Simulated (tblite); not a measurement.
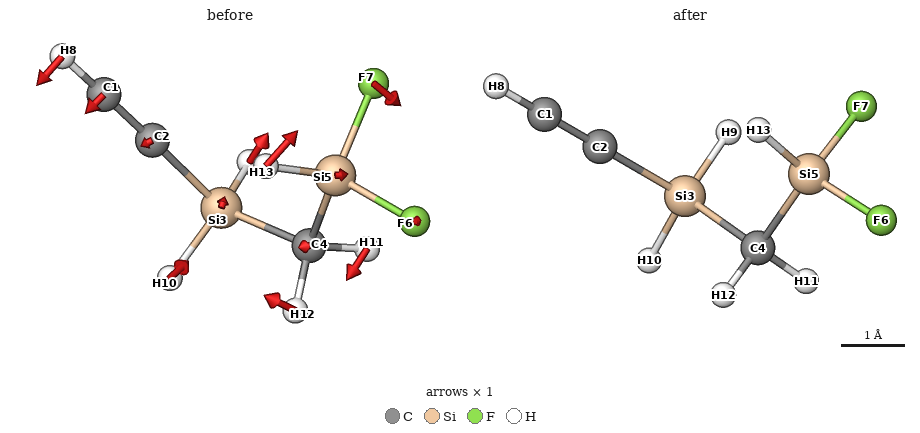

The structure of C$_{3}$H$_{6}$F$_{2}$Si$_{2}$ before (left) and after (right) a relaxation, at one scale. The red arrows give the displacements, at their true length.

A ball-and-stick model, seen from a free direction.

Computed with GFN2-xTB geometry optimisation, gas phase (tblite 0.8.0). 

Q: Describe what moved and what it gained.

A: The energy falls by 0.505 eV in 139 geometry steps. The atom that moves furthest after the best rigid fit is H13 (0.78 Å). Largest moves by element: H 0.78 Å, F 0.66 Å, C 0.45 Å, Si 0.23 Å. Near-neighbour distances that change, for instance: Si5–F6 1.701 → 1.604 Å, Si3–C4 1.856 → 1.910 Å, C2–Si3 1.798 → 1.851 Å, C1–C2 1.234 → 1.202 Å. Among the angles between lasting bonds that change: C4–Si5–H13 112.4° → 119.3°, F7–Si5–H13 113.6° → 107.7°, C2–Si3–C4 112.4° → 107.2°. Among other motions, groups turn about Si3–C4 by about 40°. Cost: 3 s on 1 thread of Intel(R) Xeon(R) Processor @ 2.50GHz, with other jobs on the host.
